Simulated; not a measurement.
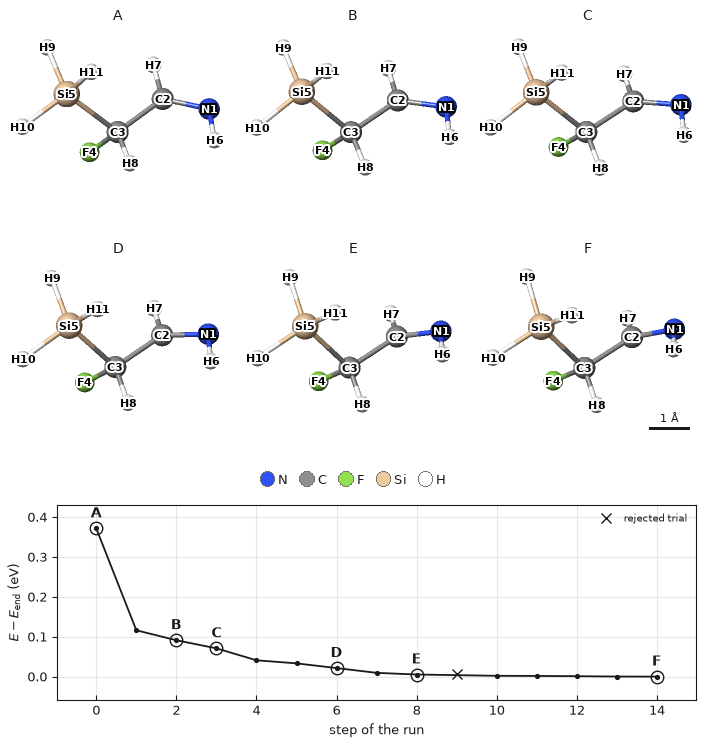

Frames of a relaxation of C₂H₆FNSi (coarse preliminary run), marked on the history of the run. The picture is a ball-and-stick view, seen at a tilt.

The start comes from a force field.

Level of theory: RKS PBE-D4/def2-SVP.

The input:
```yaml
crystal:
  periodic: [false, false, false]
  atoms:
    - {symbol: N, position_ang: [-2.020200, 0.092700, 1.187300]}
    - {symbol: C, position_ang: [-0.780400, 0.071800, 1.108400]}
    - {symbol: C, position_ang: [-0.047100, -0.634100, 0.004400]}
    - {symbol: F, position_ang: [0.800900, -1.640100, 0.553700]}
    - {symbol: Si, position_ang: [1.131000, 0.475500, -0.943500]}
    - {symbol: H, position_ang: [-2.516600, -0.352700, 0.402200]}
    - {symbol: H, position_ang: [-0.158600, 0.563400, 1.908400]}
    - {symbol: H, position_ang: [-0.689300, -1.082900, -0.676300]}
    - {symbol: H, position_ang: [2.112700, 1.159900, 0.020500]}
    - {symbol: H, position_ang: [1.881500, -0.263000, -1.947600]}
    - {symbol: H, position_ang: [0.351500, 1.552500, -1.596800]}
basis:
  gaussian: {orbitals: def2-SVP}
hamiltonian: {xc: pbe, dispersion: d4}
relax: {f_tol: 0.03, max_steps: 200}
```

Command:
```bash
dft run in.yaml --threads 4 --pin off --events-out ev --progress --plain --max-ram 10444MiB
```

Describe the path.

Answer. Over 13 accepted moves (14 points after the start) the energy falls by 0.371 eV. Largest force component: 2.8 eV/Å at the start, 0.019 eV/Å at the end. The line search rejected the trial step at point 9 of the run, counted from 0. H6 moves most after the best rigid fit: 0.84 Å. Largest moves by element: H 0.84 Å, N 0.42 Å, F 0.26 Å, C 0.21 Å, Si 0.13 Å. Among the contacts that change: C3–H8 1.038 → 1.116 Å, C3–Si5 1.876 → 1.933 Å, Si5–H10 1.455 → 1.501 Å, N1–C2 1.242 → 1.280 Å. Bond angles that change, for instance: N1–C2–C3 122.8° → 128.1°, C2–N1–H6 115.2° → 110.4°, C3–C2–H7 117.2° → 113.2°. Among other motions, groups turn about C2–C3 by about 40°. From step 0 to 2: H6 moves most (0.14 Å), energy −0.280 eV. From step 2 to 3: H7 moves most (0.20 Å), energy −0.020 eV. From step 3 to 6: H6 moves most (0.26 Å), energy −0.049 eV. From step 6 to 8: H6 moves most (0.23 Å), energy −0.016 eV. From step 8 to 14: H6 moves most (0.18 Å), energy −0.005 eV.

Timing: the run behind this (11 atoms in its input) needed 16 s of wall time on 4 threads of Arm Neoverse V2. The host was shared with other jobs. The program was a development build.
